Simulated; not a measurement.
C2H3Cl2N

The calculation's input:

```
crystal:
  periodic: [false, false, false]
  atoms:
    - { symbol: C, position_ang: [-0.4041, -0.6126, 0.8561] }
    - { symbol: "N", position_ang: [0.2254, 0.635, 0.4007] }
    - { symbol: C, position_ang: [0.4989, 0.7521, -0.8561] }
    - { symbol: Cl, position_ang: [0.274, -0.4013, -2.058] }
    - { symbol: Cl, position_ang: [1.3374, 2.1758, -1.3547] }
    - { symbol: H, position_ang: [0.1559, -1.4465, 0.6752] }
    - { symbol: H, position_ang: [-0.6051, -0.4949, 1.9259] }
    - { symbol: H, position_ang: [-1.3903, -0.6647, 0.3551] }
basis:
  gaussian: { orbitals: def2-mTZVP }
hamiltonian:
  xc: b3lyp
  dispersion: d4
relax:
  f_tol: 0.02
  max_steps: 50
output:
  orbitals: {}
```

Command:

```sh
dft run input.yaml --threads 2 --pin off --max-ram 3072MiB --backend cpu --events-out ev --progress --plain --runs-dir out
```

The fields are those of the relaxed geometry.

Method: RKS B3LYP-D4/def2-mTZVP.

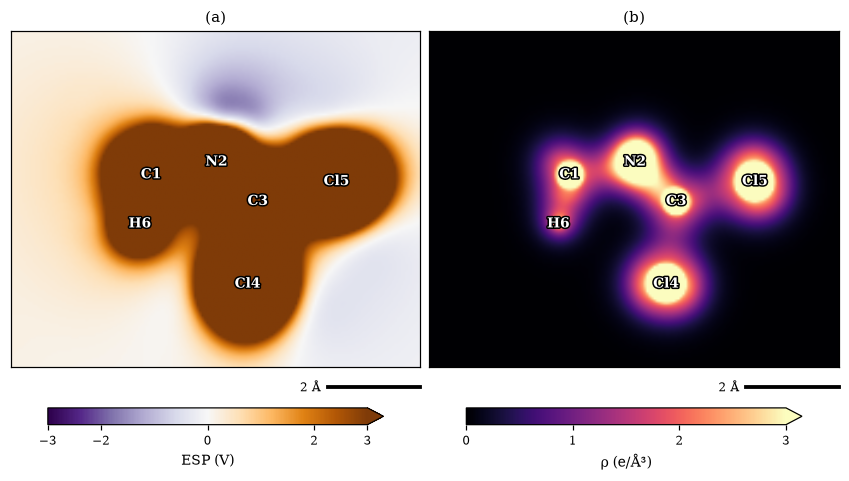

Figure 1. (a) electrostatic potential; (b) electron density on the plane of atoms Cl4, C3 and Cl5.

Describe what can be read from this map.

The section cuts through C, N, Cl and H sites.
C–N (1.23 Å): the density is about 3 e/Å³ at the midpoint.
C–Cl (1.76 Å): ρ at the midpoint is about 1.4 e/Å³.
C–H (1.09 Å): the density is about 2 e/Å³ at the midpoint.
C–Cl (1.80 Å): ρ at the midpoint is about 1.2 e/Å³.
In this plane, outside the dense part of the molecule, the potential is most negative (−1.7 V) near N2.

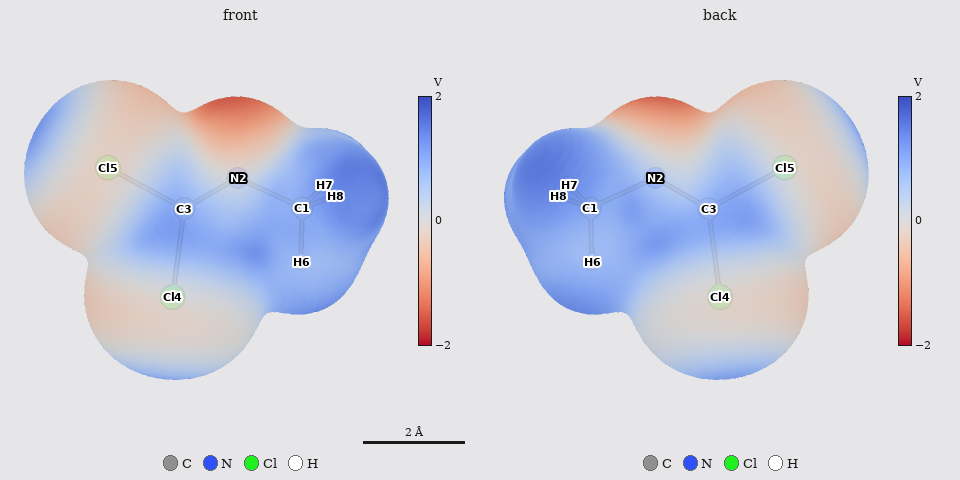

Figure 2. The molecular electrostatic potential painted on the density surface at 0.004 e/bohr³, seen from the front and from behind; red is negative and blue positive.

Which sites attract a positive test charge, and which a negative one?

A positive charge is drawn to the negative regions and a negative charge to the positive ones. The most negative region (about −1.4 V) lies over N2, the most positive (about +1.5 V) over H7 and H8. Cl4 shows a σ-hole: about +1.1 V at the tip opposite its bond, against about +0.1 V on its flanks. Cl5 shows a σ-hole: about +1.2 V at the tip opposite its bond, against about −0.3 V on its flanks. N2 is a likely acceptor of a hydrogen bond.

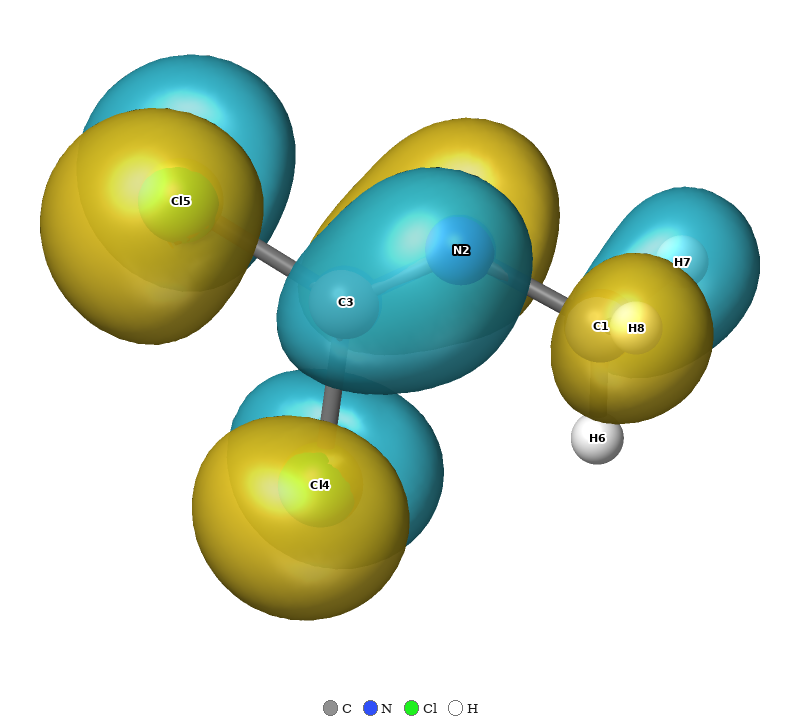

Figure 3. The HOMO−1 at ±0.08 Å⁻³ᐟ² (yellow and cyan are the two phases), seen at an oblique angle.

Where does this orbital lie, and at what energy?

It lies mainly on N2 (about 30 %), Cl5 (about 30 %), Cl4 (about 20 %), C3 (about 15 %) and C1 (about 5 %); largely a combination of lone pairs on N2, Cl5 and Cl4. Its energy is −8.32 eV.

Run time: the B3LYP-D4/def2-mTZVP relaxation behind this (8 atoms in its input) needed 75 s on 2 threads of Arm Neoverse V1, with a peak memory of 0.23 GiB. The host was shared with other jobs. The program was a development build.
